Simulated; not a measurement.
# NbC/BP/NbC: predicting the conductance of a thicker barrier

Set-up. Plane waves with PAW datasets, PBE. Interfaces are relaxed in a short slab (with D3(BJ) where the barrier is layered), set between ideal electrode layers that go on as semi-infinite leads, and the zero-bias conductance G at 300 K comes from T(E) on a typed mesh. The error is the largest of the program's estimates from energy step, mesh, the leads' potential steps and neutrality; its separate bound for narrow resonances between the energies solved isn't counted and can be far larger. The lower electrode is NbC (rock salt 111), the upper NbC (rock salt 111) and the barrier BP (zinc blende 111), on a net of side 3.182 Å; d is the distance between the electrodes' last planes.

The runs shown:

```tsv
planes in the barrier	d (Å)	G (S/m²)	error (%)	lead step (meV)
4	7.55	2.35e14	40	39
6	10.19	1.26e14	46	38
8	12.84	5.45e13	50	38
10	15.48	2.37e13	50	38
```

**Question.** A further run has 12 planes, d = 18.13 Å. Fit G ∝ exp(−βd) to the rows shown and predict its conductance.

**Worked fit.** Take y = ln G: 33.09, 32.46, 31.63 and 30.80. The means are d = 11.52 Å and y = 31.99; Σ(Δd Δy) = −10.21 and Σ(Δd)² = 34.95, so the slope is −0.292 Å⁻¹ (β = 0.292 Å⁻¹). At d = 18.13 Å, y = 31.99 − 0.292 × 6.61 = 30.06, or G = 1.14e13 S/m².

Check: The run gave 1.00e13 S/m², with an error estimate of 59 % and a lead step of 38 meV. The prediction is 1.14 times that, too high by 14 %. That lies within the runs' own error estimates, carried through the fit.

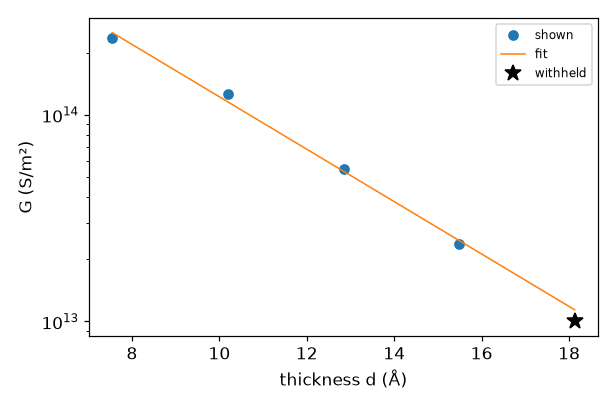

Fit and withheld run.

**Limits.** The interfaces are ideal, one cell wide, strained to a common net and relaxed from one registry with their symmetry kept. PBE's gaps are too small, so true decay constants are likely larger where the Fermi level lies deep in a gap. No spin-orbit coupling, phonons, disorder or image charges enter. The rows shown are chosen by tests on error estimates (under 100 to 120 %), lead steps (under 150 meV, though the program warns over 25), intact interfaces and, for fits, a steady trend in the rows shown; the data set holds 414 series of this kind, and not all pass.

Wall times in the study that this comes from, which may hold more runs than are used here (PBE, cutoff 420 eV), all on 4 threads of Arm Neoverse N1, shared host:

| run | formula | atoms | k-mesh | wall time |
| --- | --- | --- | --- | --- |
| cell relaxation | NbC | 6 | 12×12×4 | 16 s |
| relaxation of atoms | Nb4B3P3C4 | 14 | 8×8×1 | 34 s |
| SCF and transmission | Nb8BPC7 | 34 | 12×12×1 | 5.6 min |
| SCF and transmission | Nb16B3P3C14 | 36 | 12×12×1 | 5.9 min |
| SCF and transmission | Nb8B2P2C7 | 38 | 12×12×1 | 6.1 min |
| SCF and transmission | Nb16B5P5C14 | 40 | 12×12×1 | 6.5 min |
| SCF and transmission | Nb8B3P3C7 | 42 | 12×12×1 | 7 min |

[Logs are printed without paths, hosts, clocks, repeated set-up lines and the standing remarks that a program may print on its own settings, such as how far it seeks lower states.]
